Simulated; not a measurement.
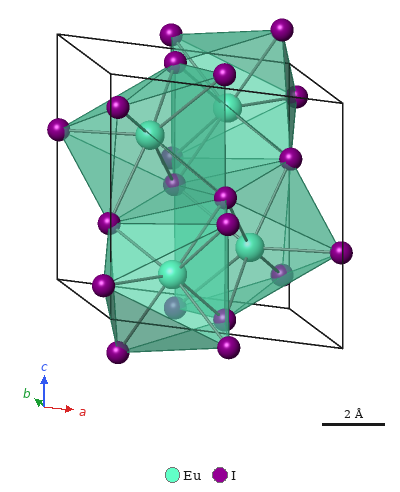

**Figure 1.** The input geometry (polyhedral view of the cell of the calculation, seen slightly off an axis; polyhedra are completed across the faces of the cell). An atom can appear more than once, as a periodic image.

## Single-point calculation, with input and output: EuI2 (part 1 of 2)

- system: EuI2 (12 atoms in the cell)
- method: DFT PBE+U, scalar-relativistic, plane waves, PAW, Ueff = 6 eV on Eu f, spin-polarised

The structure was built on a prototype by a generator; it need not be a known phase. Figures and captions count atoms from 1; the log counts them from 0 in places.

The input
```yaml
crystal:
  lattice:
    - [7.84254055, 0.0, 0.0]
    - [0.0, 7.93557603, 0.0]
    - [-1.29866631, 0.0, 7.99169243]
  atoms:
    - { symbol: Eu, position: [0.2754, 0.0395, 0.2083], spin: 7.0 }
    - { symbol: Eu, position: [0.7246, 0.5395, 0.2917], spin: 7.0 }
    - { symbol: Eu, position: [0.7246, 0.9605, 0.7917], spin: 7.0 }
    - { symbol: Eu, position: [0.2754, 0.4605, 0.7083], spin: 7.0 }
    - { symbol: I, position: [0.07, 0.3317, 0.3447] }
    - { symbol: I, position: [0.93, 0.8317, 0.1553] }
    - { symbol: I, position: [0.93, 0.6683, 0.6553] }
    - { symbol: I, position: [0.07, 0.1683, 0.8447] }
    - { symbol: I, position: [0.4496, 0.7569, 0.4792] }
    - { symbol: I, position: [0.5504, 0.2569, 0.0208] }
    - { symbol: I, position: [0.5504, 0.2431, 0.5208] }
    - { symbol: I, position: [0.4496, 0.7431, 0.9792] }
basis:
  ecutwfc: 420
kpoints:
  mp_grid: { grid: [4, 2, 2] }
hamiltonian:
  xc: pbe
  hubbard: { sites: [{ species: Eu, l: f, u_eff: 6.0 }] }
scf:
  occupations: { method: gaussian, width: 0.1 }
  lower_state_search: "off"
output:
  forces: true
  stress: true
  eigenvalues: true
  populations: true
  hubbard: { sites: [{ species: Eu, l: f }] }
magnetization:
  spin_polarized: true
```

Run on 8 threads of Arm Neoverse V1, 24 GiB of memory available, shared host.

Command:
```bash
dft run input.yaml --threads 8 --pin off --max-ram 14336MiB --backend cpu --events-out ev --progress --plain --runs-dir out
```

What the program printed
```
Eu: projections on atomic orbitals take those of the free atom [Kr 4d10] 4f7 5s2 5p6 5d0 6s2, of charge +0.00 (hamiltonian.pseudopotentials.projection_atoms); the dataset's partial waves leave at most 1.0e-3 of an orbital's norm unspanned inside its sphere
I: projections on atomic orbitals take those of the free atom [Kr] 4d10 5s2 5p5, of charge +0.00 (hamiltonian.pseudopotentials.projection_atoms); the dataset's partial waves leave at most 9.4e-6 of an orbital's norm unspanned inside its sphere
Engine: dft, aarch64-unknown-linux-gnu
Pseudopotentials: kind: paw
Pseudopotential: Eu, paw, valence charge 17, recommended cutoff 420 eV (normal), Eu.paw
Pseudopotential: I, paw, valence charge 17, recommended cutoff 420 eV (normal), I.paw
Functional definition: PBE
  parameter kappa = 0.804
  parameter beta = 0.06672455060314922
  exchange = pbe_x(kappa = kappa, mu = beta*pi^2/3)
  correlation = pbe_c(beta = beta)
Crystal: 12 atoms, lattice volume = 497.364 Å³
Basis set: ecut = 420 eV, 9731 PW (Γ), exchange–correlation on 108×108×120 points (8 copies of the dense FFT grid, shifted against one another)
Bands: 140, of which v1, the nominal top of the filled ones, is band 102 counted from 1 (101 counted from 0)
Symmetry: 4 space group operations
Space group: P21/c (ITA 14), of the structure as read, at distance tolerance 7.9e-5 Å
Magnetic group: BNS 14.75 (UNI 82), of the structure as read, at distance tolerance 7.9e-5 Å
k-points: 12 of 16
Non-local potential: Eu, projectors of the file, l = 0: 3, l = 1: 2, l = 2: 2, l = 3: 3
Non-local potential: I, projectors of the file, l = 0: 2, l = 1: 2, l = 2: 2, l = 3: 2
PAW form: soft (Blöchl's): semilocal exchange-correlation on the pseudo side does not see the compensation charge
PAW one-centre angular grid: Eu, 590 points (default); XC on 64 Gauss nodes
PAW one-centre angular grid: I, 590 points (default); XC on 64 Gauss nodes
Initial density: superposition of atomic densities (chi_scale 0.1, normalization cell)
Starting moments: Σ|m| = 28 μB on 4 of 12 sites
Initial wavefunctions: pseudopotential atomic-orbital guess
Functional: x = pbe(κ = 0.804, μ = 0.2195149727645171), c = pbe(β = 0.06672455060314922)
SCF iter   1: F=—  HF=-95180.645096 eV  |F-HF|=—  |Δ(HF+E_count)|=         —  Δρ=1.86e-1 (↑1.86e-1 ↓1.39e-1)  dr2=1.21e1  dr2_m=1.20e2  M=28.000 μB ∫|m|=29.628 μB  β_m=1.00  ethr=3.10e-3  ⟨swp⟩=6.2  Hψ=13760  notcnv=0
preconditioner: auto → Resta (q_TF=auto, 2.352 Å⁻¹)  ε∞=3.7  [insulator: Δε(μ)=2.638 eV  Ē_g=10.362 eV  σ=0.100 eV  W_gap=1.00  n_scr=102 (ndim 8)  ℏωp=17.0 eV  f_vac=0.101  D(μ)=0.00/eV (n_scr^D=0)  ε∞_Penn≈3.7]
spin=Collinear: Resta preconditioning applied to the charge; magnetization (m = ρ↑ − ρ↓) channel mixes plain (no charge-response kernel on spin).
SCF iter   2: F=—  HF=-95154.110065 eV  |F-HF|=—  |Δ(HF+E_count)|=    2.65e1  Δρ=3.27e-2 (↑3.27e-2 ↓1.40e-2)  dr2=2.81e0  dr2_m=2.25e0  M=28.000 μB ∫|m|=28.940 μB  β_m=1.00  ethr=3.10e-3  ⟨swp⟩=4.6  Hψ=6931  notcnv=0  defer=494
SCF iter   3: F=—  HF=-95164.066522 eV  |F-HF|=—  |Δ(HF+E_count)|=    9.96e0  Δρ=7.07e-3 (↑7.07e-3 ↓3.13e-3)  dr2=5.39e-1  dr2_m=3.69e-2  M=28.000 μB ∫|m|=28.706 μB  β_m=1.00  ethr=1.38e-3  ⟨swp⟩=4.5  Hψ=7552  notcnv=0  defer=490
SCF iter   4: F=—  HF=-95174.611423 eV  |F-HF|=—  |Δ(HF+E_count)|=    1.05e1  Δρ=5.27e-3 (↑5.27e-3 ↓1.66e-3)  dr2=8.48e-2  dr2_m=4.37e-2  M=28.000 μB ∫|m|=28.615 μB  β_m=0.30  ethr=2.64e-4  ⟨swp⟩=4.2  Hψ=5897  notcnv=0  defer=490
SCF iter   5: F=—  HF=-95181.971379 eV  |F-HF|=—  |Δ(HF+E_count)|=    7.36e0  Δρ=3.65e-3 (↑1.75e-3 ↓3.65e-3)  dr2=1.75e-2  dr2_m=3.06e-2  M=28.000 μB ∫|m|=28.603 μB  β_m=0.30  ethr=4.15e-5  ⟨swp⟩=2.5  Hψ=5705  notcnv=0  defer=490
Mixer restart at iter 5: flushing history
spin-set hold released at iteration 5 (site moments contracting): the magnetisation degrees of freedom join the quasi-Newton model from the next iteration; the mixer history was flushed
SCF iter   6: F=—  HF=-95184.703619 eV  |F-HF|=—  |Δ(HF+E_count)|=    2.73e0  Δρ=3.77e-3 (↑2.41e-3 ↓3.77e-3)  dr2=9.50e-3  dr2_m=4.17e-2  M=28.000 μB ∫|m|=28.583 μB  β_m=0.62  ethr=8.58e-6  ⟨swp⟩=2.5  Hψ=5764  notcnv=0  defer=490
SCF iter   7: F=—  HF=-95187.796278 eV  |F-HF|=—  |Δ(HF+E_count)|=    3.09e0  Δρ=1.40e-3 (↑1.40e-3 ↓1.30e-3)  dr2=8.39e-4  dr2_m=8.21e-3  M=28.000 μB ∫|m|=28.558 μB  β_m=0.76  ethr=4.66e-6  ⟨swp⟩=3.5  Hψ=5949  notcnv=0  defer=490
SCF iter   8: F=—  HF=-95187.809065 eV  |F-HF|=—  |Δ(HF+E_count)|=   1.28e-2  Δρ=5.29e-4 (↑5.29e-4 ↓2.87e-4)  dr2=4.84e-4  dr2_m=7.27e-4  M=28.000 μB ∫|m|=28.559 μB  β_m=0.80  ethr=4.11e-7  ⟨swp⟩=2.0  Hψ=4446  notcnv=0  defer=490
SCF iter   9: F=—  HF=-95187.809608 eV  |F-HF|=—  |Δ(HF+E_count)|=   5.43e-4  Δρ=1.94e-4 (↑1.94e-4 ↓9.96e-5)  dr2=3.45e-4  dr2_m=2.09e-5  M=28.000 μB ∫|m|=28.563 μB  β_m=0.62  ethr=2.37e-7  ⟨swp⟩=2.0  Hψ=4453  notcnv=0  defer=490
SCF iter  10: F=—  HF=-95187.809524 eV  |F-HF|=—  |Δ(HF+E_count)|=   8.43e-5  Δρ=4.08e-5 (↑3.43e-5 ↓4.08e-5)  dr2=4.77e-5  dr2_m=6.87e-7  M=28.000 μB ∫|m|=28.562 μB  β_m=0.81  ethr=1.69e-7  ⟨swp⟩=2.0  Hψ=4278  notcnv=0  defer=490
SCF iter  11: F=—  HF=-95187.809928 eV  |F-HF|=—  |Δ(HF+E_count)|=   4.04e-4  Δρ=8.04e-6 (↑8.04e-6 ↓7.35e-6)  dr2=3.59e-6  dr2_m=3.08e-8  M=28.000 μB ∫|m|=28.562 μB  β_m=0.90  ethr=2.34e-8  ⟨swp⟩=2.0  Hψ=4407  notcnv=0  defer=490
iter 12 met the thresholds in force, and the SCF goes on: an eigenvalue changes by 0.11 meV, over its tolerance of 0.06 meV (output.eigenvalues, Limitations)
SCF iter  12: F=-95187.809936 eV  HF=-95187.809936 eV  |F-HF|=1.45e-7  |Δ(HF+E_count)|=   7.85e-6  Δρ=3.23e-6 (↑3.23e-6 ↓1.63e-6)  dr2=9.61e-8  dr2_m=1.69e-8  M=28.000 μB ∫|m|=28.562 μB  β_m=0.89  ethr=4.90e-11  ⟨swp⟩=21.1  Hψ=25862  notcnv=0
SCF iter  13: F=-95187.809936 eV  HF=-95187.809936 eV  |F-HF|=8.38e-9  |Δ(HF+E_count)|=   1.72e-7  Δρ=6.88e-7 (↑6.88e-7 ↓4.30e-7)  dr2=7.39e-9  dr2_m=3.67e-10  M=28.000 μB ∫|m|=28.562 μB  ethr=4.71e-11  ⟨swp⟩=4.0  Hψ=11202  notcnv=0
SCF 1 converged in 13 iterations: F = -95187.809936 eV  dr2 = 7.39e-9
  greatest PAW one-centre occupation: 1.000 electrons in one spin orbital (limit 2), on the Eu atom at site 3 (counted from 0), in its partial waves of l = 0
```

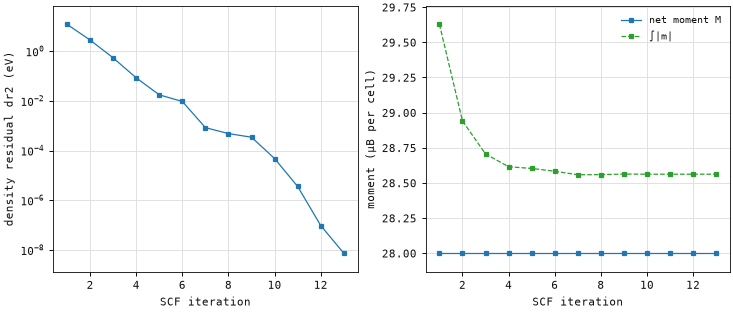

**Figure 2.** Convergence of the self-consistent field: density residual dr2 and magnetic moment against the SCF iteration. The residual falls at every step. The net moment stays at 28.0 μB per cell.

```
SCF converged after 13 iterations
an eigenvalue changed by more than its tolerance at an iteration that met the thresholds in force, so the SCF went on 1 time: the last check found none over its tolerance
Magnetization: 28.0000 μB (116.0000 up, 88.0000 down)
Absolute magnetization: 28.5634 μB (∫|ρ↑−ρ↓|, with the PAW one-centre terms)
Spin contamination: 0.0340 ħ² per cell (⟨S²⟩ above its minimum at these occupations)
Per-site moments (μB) at R_I (Å): [(6.914653566630334, 1.2888162360927145), (6.914653566630324, 1.2888162360927145), (6.914653566630336, 1.2888162360927147), (6.914653566630324, 1.2888162360927145), (-0.02902789798223795, 1.2888162360927145), (-0.029027897982239505, 1.2888162360927145), (-0.029027897982238385, 1.2888162360927147), (-0.029027897982239065, 1.2888162360927145), (-0.029287664969050876, 1.3521673943442405), (-0.029287664969050338, 1.3521673943442403), (-0.02928766496905033, 1.35216739434424), (-0.029287664969050366, 1.35216739434424)]
Free energy (F): -95187.809936 eV
Harris-Foulkes:  -95187.809936 eV  (|F-HF|=8.38e-9)
Internal energy: -95187.809936 eV  (E = F + TS)
E sigma→0 (E₀):  -95187.809936 eV
Fermi energy:    7.343811 eV
--- Per-component energies (eV) ---
  E_band       = -3319.418528
  E_kinetic    = 2911.190802
  E_local      = -26139.870498  (includes V_loc(G=0)·N_el)
  E_nonlocal   = 1210.761607
  E_hartree    = 12439.881664
  E_xc         = -1730.856765
  E_vxc        = -1837.200100  (∫ρ·V_xc dr)
  E_hubbard    = 0.236395  (on-site DFT+U / exact-exchange correction)
  E_vhub       = -83.581473  (the Hubbard potential's part of the band-sum identity)
  E_paw        = -64108.800285  (= ΣΔE_a)
  E_vpaw       = -4260.483260  (= ΣTr[D̂ρ^β])
  E_aug_tail   = -0.000077  (compensation charges beyond the density's cutoff)
  E_ewald      = -19770.352779
  E_smearing   = -0.000000  (= −TS)
  E_closure    = 0.000000  (closes the sum)
  Σ components = -95187.809936   (vs F -95187.809936, Δ=0.00e0)
--- Forces (eV/Å), atoms counted from 1 ---
  atom   1  Eu     0.42276658    -0.03031911    -0.07018449
  atom   2  Eu    -0.42276658    -0.03031911     0.07018449
  atom   3  Eu    -0.42276658     0.03031911     0.07018449
  atom   4  Eu     0.42276658     0.03031911    -0.07018449
  atom   5  I     -0.06127513     0.05960469    -0.03187376
  atom   6  I      0.06127513     0.05960469     0.03187376
  atom   7  I      0.06127513    -0.05960469     0.03187376
  atom   8  I     -0.06127513    -0.05960469    -0.03187376
  atom   9  I     -0.22090417    -0.03828105     0.03580070
  atom  10  I      0.22090417    -0.03828105    -0.03580070
  atom  11  I      0.22090417     0.03828105    -0.03580070
  atom  12  I     -0.22090417     0.03828105     0.03580070
  max |Σ_I F_I| component: 0.00e0 eV/Å
--- Stress (GPa, compression-positive) ---
        2.473686       0.000000       0.021793
        0.000000       2.399183       0.000000
        0.021793       0.000000       1.781057
  P = ⅓ Tr σ = 2.2180 GPa (22.180 kbar)
--- Band table (eV; the first three rows and the last of 24) ---
  k-point 0 ↑: bands = ["-38.0786", "-38.0784", "-38.0783", "-38.0783", "-38.0742", "-38.0740", "-38.0738", "-38.0738", "-38.0690", "-38.0685", "-38.0683", "-38.0678", "-38.0600", "-38.0599", "-38.0598", "-38.0598", "-38.0585", "-38.0584", "-38.0582", "-38.0581", "-37.8889", "-37.8888", "-37.8887", "-37.8886", "-37.8825", "-37.8824", "-37.8818", "-37.8817", "-37.8524", "-37.8523", "-37.8522", "-37.8521", "-37.8351", "-37.8350", "-37.8348", "-37.8348", "-37.8318", "-37.8318", "-37.8316", "-37.8315", "-33.5933", "-33.5929", "-33.5928", "-33.5925", "-12.5404", "-12.5273", "-12.5271", "-12.5180", "-12.5044", "-12.4970", "-12.4937", "-12.4933", "-12.4847", "-12.4826", "-12.4799", "-12.4722", "-6.1667", "-5.7266", "-5.7079", "-5.5757", "-5.5615", "-5.4687", "-5.4579", "-5.4134", "2.4609", "2.6130", "2.6876", "3.0784", "3.1202", "3.2181", "3.3480", "3.5401", "3.6438", "3.8117", "3.8525", "3.8777", "4.0925", "4.3269", "4.3915", "4.4924", "4.5407", "4.5568", "4.5906", "4.6050", "4.6516", "4.7521", "4.7635", "4.7911", "4.9111", "4.9192", "4.9219", "4.9231", "4.9284", "4.9312", "4.9338", "4.9416", "4.9475", "4.9647", "4.9649", "4.9652", "4.9843", "4.9972", "5.0031", "5.0654", "5.0743", "5.0812", "5.1510", "5.1649", "5.1834", "5.1932", "5.3774", "5.4704", "5.6062", "5.6204", "5.6708", "5.7440", "9.2773", "9.4525", "9.4626", "9.4837", "9.5319", "9.6520", "9.7295", "10.0741", "10.1949", "10.3163", "10.3643", "10.3855", "10.6131", "10.6290", "10.8085", "10.9745", "11.1053", "11.1457", "11.4089", "11.5788", "11.9593", "11.9814", "12.0459", "12.0932"]
```

Run time: the PBE+U single point behind this (12 atoms in its input) needed 44 s (wall time) on 8 threads of Arm Neoverse V1. The machine was shared, and the program was a development build.
